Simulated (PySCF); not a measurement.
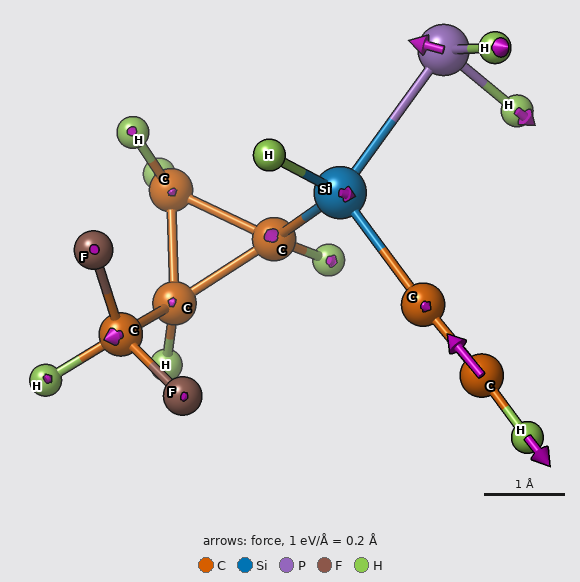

Starting geometry of C$_{6}$H$_{9}$F$_{2}$PSi with the computed forces as purple arrows. A ball-and-stick model, seen from a free direction.

The start comes from GFN2-xTB. Its atoms were then displaced at random by about 0.01 Å.

Method: PBE0-D3(BJ)/def2-SVP geometry optimisation, gas phase in PySCF 2.14.0, density-fitted response routines. 

Is this structure relaxed? If not, where do the atoms go?

It isn't relaxed: the largest force vector, on a C atom, is 3.71 eV/Å. The final displacements have little in common with the starting forces (cosine between the two patterns 0.04). An F atom moves most after the best rigid fit: 0.83 Å. Largest moves by element: F 0.83 Å, H 0.66 Å, C 0.51 Å, P 0.37 Å, Si 0.20 Å. Among the contacts that change: H–P 1.360 → 1.429 Å, C–H 1.021 → 1.075 Å, P–Si 2.300 → 2.270 Å, C–Si 1.859 → 1.833 Å. Bond angles that change, for instance: C–Si–C 106.9° → 111.6°, Si–C–C 122.4° → 126.6°, C–Si–H 116.2° → 112.2°. Among other motions, torsion angles change about C–C by about 20°, C–Si by about 20°. The energy falls by 30.7 kJ/mol in 21 geometry steps.

Run time: the PBE0-D3(BJ)/def2-SVP geometry optimisation behind this (19 atoms in its input) took 7.1 min of wall time on one thread of Arm Neoverse V2, with a peak memory of 0.91 GiB. The host was shared, so the time is rough.
